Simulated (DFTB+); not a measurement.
## Run report: GeBr3Cl, geometry relaxation (part 1 of 2)

- system: GeBr3Cl, SMILES [Cl][Ge]([Br])([Br])[Br]
- method: GFN1-xTB, R-SCC, dispersion built in (DFTB+ 25.1)

The geometry comes from this level: GFN2-xTB.

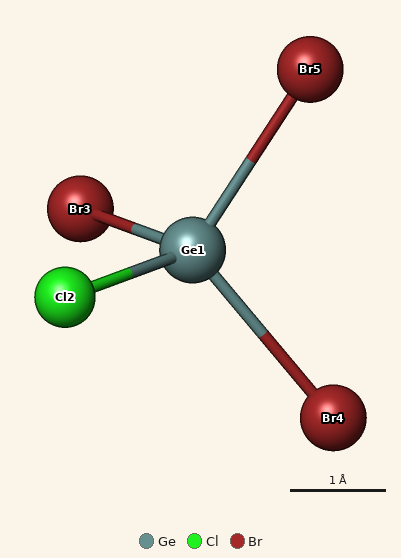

*The starting structure (ball-and-stick view, seen at a tilt; atoms are numbered from 1 in the order of the input). Sticks mark near contacts.*

Bond lengths as drawn: Br–Ge 2.34 Å and Cl–Ge 2.13 Å.

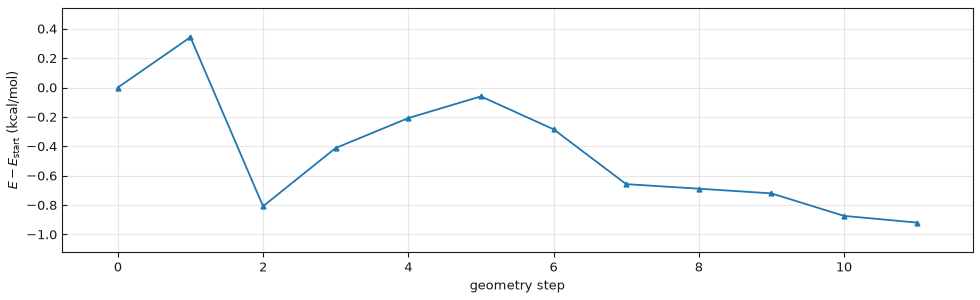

*Progress of the relaxation, step by step (steps are counted from 0).*

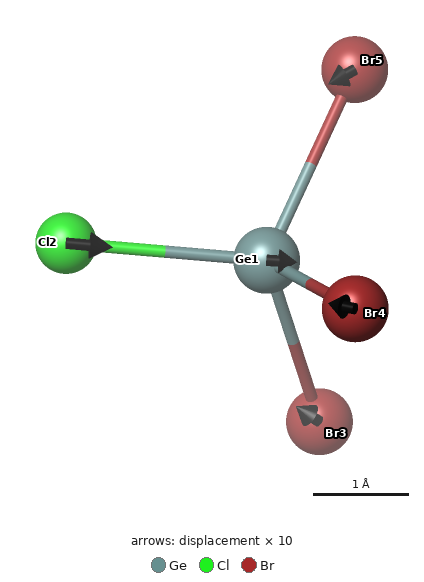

*The starting structure with the displacements as black arrows, magnified 10 times (ball-and-stick view, seen at an oblique angle). The two geometries are laid on each other by the best rigid fit.*

After 11 geometry steps the energy has fallen by 0.92 kcal/mol. The largest move after the best rigid fit is that of Cl2, 0.050 Å. By element the largest moves are Cl 0.050 Å, Br 0.034 Å, Ge 0.032 Å. Distances before and after: Ge1–Br3 2.338 → 2.300 Å, Ge1–Cl2 2.126 → 2.109 Å. (Atoms are counted from 1 in the order of the input.)

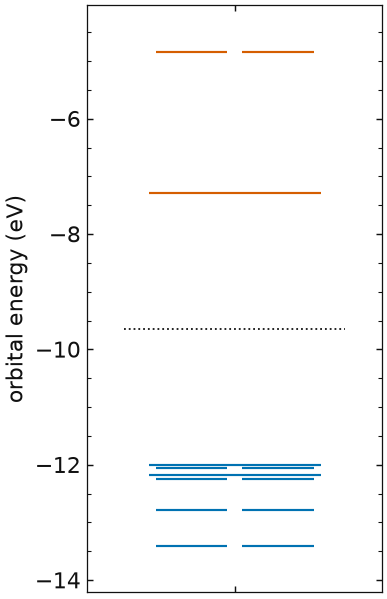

*Orbital energies near the frontier; the dotted line parts filled from empty levels, and levels within 0.02 eV of each other stand side by side.*

Highest filled −12.01 eV, lowest empty −7.29 eV, 4.72 eV apart.

The input that produced these results follows, with the program's output.

The input (dftb_in.hsd):
```
Geometry = xyzFormat {
  <<< "input.xyz"
}

Driver = gDIIS {
  MovedAtoms = 1:-1
  MaxForceComponent = 0.001
  MaxSteps = 100
  AppendGeometries = Yes
}

Hamiltonian = xTB {
  Method = "GFN1-xTB"
  Filling = Fermi {
    Temperature [Kelvin] = 300
  }
}

Analysis {
  PrintForces = Yes
}

Options {
  WriteResultsTag = Yes
}

InputVersion = 25.1
```

File input.xyz:
```
5

Ge     0.000660    -0.000340     0.061010
Cl     0.009910    -0.017340     2.187140
Br     2.189590     0.010670    -0.759090
Br    -1.104180     1.902240    -0.729900
Br    -1.095980    -1.895230    -0.759150
```

Run as:
```bash
dftb+ > output.log
```

What the program printed:
```
|  DFTB+ development version (commit: a23bfb2)

Reading input file 'dftb_in.hsd'
Parser version: 14

--------------------------------------------------------------------------------
WARNING!
-> This driver is deprecated and will be removed in future versions.
Please use the GeometryOptimisation driver instead.
Path: dftbplusinput/Driver/gDIIS
Line: 5-10 (File: dftb_in.hsd)

Processed input in HSD format written to 'dftb_pin.hsd'

Starting initialization...
--------------------------------------------------------------------------------
OpenMP threads:              1
Chosen random seed:          196098347
Current stacksize:           unlimited
Mode:                        Modified gDIIS relaxation
WARNING!
-> This geometry optimisation method requires force related energies for accurate minimisation.
Self consistent charges:     Yes
SCC-tolerance:                 0.100000E-04
Max. scc iterations:                    100
Shell resolved Hubbard:      Yes
Spin polarisation:           No
Nr. of up electrons:            16.000000
Nr. of down electrons:          16.000000
Periodic boundaries:         No
Electronic solver:           Relatively robust
Mixer:                       Broyden mixer
Mixing parameter:                  0.200000
Nr. of chrg. vec. in memory:            100
Max. SCC-cycles:                        100
Nr. of moved atoms:                       5
Max. nr. of geometry steps:             100
Force tolerance:               0.100000E-02
tblite library version:      0.3.0
-> parametrization:          GFN1-xTB
-> repulsion:                Yes
-> dispersion:               Yes
-> halogen bonding:          Yes
-> electrostatics:           Yes
   -> isotropic:             Yes
   -> anisotropic:           No
   -> third-order:           Yes
Electronic temperature:              0.950045E-03 H      0.258520E-01 eV
Initial charges:             Set automatically (system chrg:   0.000E+00)
Included shells:            Ge:  s, p, d
                            Cl:  s, p, d
                            Br:  s, p, d
Extra options:
                             Mulliken analysis
Force type                   original

--------------------------------------------------------------------------------

***  Geometry step: 0

 iSCC Total electronic   Diff electronic      SCC error
    1   -0.17393709E+02    0.00000000E+00    0.11116710E+01
    2   -0.17740502E+02   -0.17393709E+02    0.10268523E+01
    3   -0.17775324E+02   -0.34679259E+00    0.53768303E+00
    4   -0.17754062E+02   -0.34821643E-01    0.23336917E+00
    5   -0.17720988E+02    0.21261892E-01    0.31356850E+00
    6   -0.17785972E+02    0.33073518E-01    0.10218770E+00
    7   -0.17792765E+02   -0.64983868E-01    0.33432848E-01
    8   -0.17793581E+02   -0.67925689E-02    0.20328617E-02
    9   -0.17793581E+02   -0.81644649E-03    0.17601445E-02
   10   -0.17793579E+02    0.13764936E-06    0.23912704E-02
   11   -0.17793583E+02    0.18289801E-05    0.65587709E-04
   12   -0.17793583E+02   -0.41997922E-05    0.76144425E-05

Total Energy:                      -17.7702156694 H         -483.5522 eV
Extrapolated to 0K:                -17.7702156694 H         -483.5522 eV
Total Mermin free energy:          -17.7702156694 H         -483.5522 eV
Force related energy:              -17.7702156694 H         -483.5522 eV

Maximal force component:             0.984602E-02
Averaged force norm:                 0.978056E-02

--------------------------------------------------------------------------------

***  Geometry step: 1

 iSCC Total electronic   Diff electronic      SCC error
    1   -0.17791908E+02    0.00000000E+00    0.46377006E-02
    2   -0.17791910E+02    0.16749140E-02    0.27760788E-02
    3   -0.17791911E+02   -0.16675897E-05    0.14513349E-02
    4   -0.17791911E+02   -0.39945795E-06    0.11688268E-02
    5   -0.17791911E+02   -0.36307443E-06    0.14345511E-03
    6   -0.17791911E+02   -0.37481193E-07    0.71874676E-04
    7   -0.17791911E+02   -0.80362028E-09    0.99306636E-06

Total Energy:                      -17.7696694170 H         -483.5373 eV
Extrapolated to 0K:                -17.7696694170 H         -483.5373 eV
Total Mermin free energy:          -17.7696694170 H         -483.5373 eV
Force related energy:              -17.7696694170 H         -483.5373 eV

Maximal force component:             0.117028E-01
Averaged force norm:                 0.114921E-01

--------------------------------------------------------------------------------

***  Geometry step: 2

 iSCC Total electronic   Diff electronic      SCC error
    1   -0.17801678E+02    0.00000000E+00    0.30875173E-01
    2   -0.17801746E+02   -0.97673098E-02    0.17991676E-01
    3   -0.17801767E+02   -0.68037448E-04    0.86452472E-02
    4   -0.17801779E+02   -0.20671547E-04    0.71658985E-02
    5   -0.17801781E+02   -0.12209260E-04    0.64007808E-03
    6   -0.17801781E+02   -0.13469696E-05    0.40866383E-03
    7   -0.17801781E+02   -0.25875000E-07    0.48732491E-04
    8   -0.17801781E+02   -0.56924669E-08    0.36846292E-05

Total Energy:                      -17.7715034293 H         -483.5872 eV
Extrapolated to 0K:                -17.7715034293 H         -483.5872 eV
Total Mermin free energy:          -17.7715034293 H         -483.5872 eV
Force related energy:              -17.7715034293 H         -483.5872 eV

Maximal force component:             0.535822E-02
Averaged force norm:                 0.319782E-02

--------------------------------------------------------------------------------

***  Geometry step: 3

 iSCC Total electronic   Diff electronic      SCC error
    1   -0.17807112E+02    0.00000000E+00    0.16969195E-01
    2   -0.17807126E+02   -0.53311776E-02    0.10278440E-01
    3   -0.17807129E+02   -0.14288883E-04    0.96747045E-02
    4   -0.17807137E+02   -0.26067039E-05    0.29184071E-02
    5   -0.17807137E+02   -0.82343575E-05    0.58918788E-03
    6   -0.17807137E+02   -0.24899576E-06    0.20769240E-03
    7   -0.17807137E+02   -0.20733378E-07    0.44024322E-05

Total Energy:                      -17.7708715742 H         -483.5700 eV
Extrapolated to 0K:                -17.7708715742 H         -483.5700 eV
Total Mermin free energy:          -17.7708715742 H         -483.5700 eV
Force related energy:              -17.7708715742 H         -483.5700 eV

Maximal force component:             0.991130E-02
Averaged force norm:                 0.865047E-02

--------------------------------------------------------------------------------

***  Geometry step: 4

 iSCC Total electronic   Diff electronic      SCC error
    1   -0.17808066E+02    0.00000000E+00    0.36177486E-02
    2   -0.17808067E+02   -0.92871203E-03    0.21173642E-02
    3   -0.17808067E+02   -0.87523606E-06    0.10785583E-02
    4   -0.17808067E+02   -0.16067766E-06    0.76399751E-03
    5   -0.17808067E+02   -0.28675318E-06    0.54988865E-04
    6   -0.17808067E+02   -0.93612691E-08    0.31216832E-04
    7   -0.17808067E+02   -0.18902924E-09    0.13989319E-05

Total Energy:                      -17.7705470207 H         -483.5612 eV
Extrapolated to 0K:                -17.7705470207 H         -483.5612 eV
Total Mermin free energy:          -17.7705470207 H         -483.5612 eV
Force related energy:              -17.7705470207 H         -483.5612 eV

Maximal force component:             0.118622E-01
Averaged force norm:                 0.104594E-01

--------------------------------------------------------------------------------

***  Geometry step: 5

 iSCC Total electronic   Diff electronic      SCC error
    1   -0.17808698E+02    0.00000000E+00    0.23178934E-02
    2   -0.17808699E+02   -0.63111345E-03    0.13551867E-02
    3   -0.17808699E+02   -0.42443034E-06    0.86576075E-03
    4   -0.17808699E+02   -0.24258640E-08    0.54048562E-03
    5   -0.17808699E+02   -0.18177425E-06    0.17414288E-03
    6   -0.17808699E+02   -0.49446918E-08    0.29284248E-04
    7   -0.17808699E+02   -0.23082798E-08    0.53809153E-06

Total Energy:                      -17.7703119279 H         -483.5548 eV
Extrapolated to 0K:                -17.7703119279 H         -483.5548 eV
Total Mermin free energy:          -17.7703119279 H         -483.5548 eV
Force related energy:              -17.7703119279 H         -483.5548 eV

Maximal force component:             0.129297E-01
Averaged force norm:                 0.116167E-01

--------------------------------------------------------------------------------

***  Geometry step: 6

 iSCC Total electronic   Diff electronic      SCC error
    1   -0.17807731E+02    0.00000000E+00    0.32174846E-02
    2   -0.17807732E+02    0.96788504E-03    0.18809835E-02
    3   -0.17807732E+02   -0.76348557E-06    0.14408465E-02
    4   -0.17807732E+02    0.16492939E-06    0.75998184E-03
    5   -0.17807732E+02   -0.57136560E-06    0.11046156E-03
    6   -0.17807732E+02   -0.79284916E-08    0.51092060E-04
    7   -0.17807732E+02   -0.16028174E-08    0.11506217E-05

Total Energy:                      -17.7706681530 H         -483.5645 eV
Extrapolated to 0K:                -17.7706681530 H         -483.5645 eV
Total Mermin free energy:          -17.7706681530 H         -483.5645 eV
Force related energy:              -17.7706681530 H         -483.5645 eV

Maximal force component:             0.110773E-01
Averaged force norm:                 0.984715E-02

--------------------------------------------------------------------------------

***  Geometry step: 7

 iSCC Total electronic   Diff electronic      SCC error
    1   -0.17805741E+02    0.00000000E+00    0.64191332E-02
    2   -0.17805743E+02    0.19912305E-02    0.36516971E-02
    3   -0.17805743E+02   -0.24897171E-05    0.35754132E-02
    4   -0.17805745E+02    0.30265960E-06    0.13693000E-02
    5   -0.17805745E+02   -0.19208477E-05    0.25847127E-03
    6   -0.17805745E+02   -0.35052338E-07    0.12651388E-03
    7   -0.17805745E+02   -0.43104080E-08    0.50360620E-05
```

Cost: the DFTB+ run behind this (5 atoms in its input) took 0.2 s of wall time on one thread of AMD EPYC 9R45 (Zen 5). The host was shared with other jobs, which can slow a run.
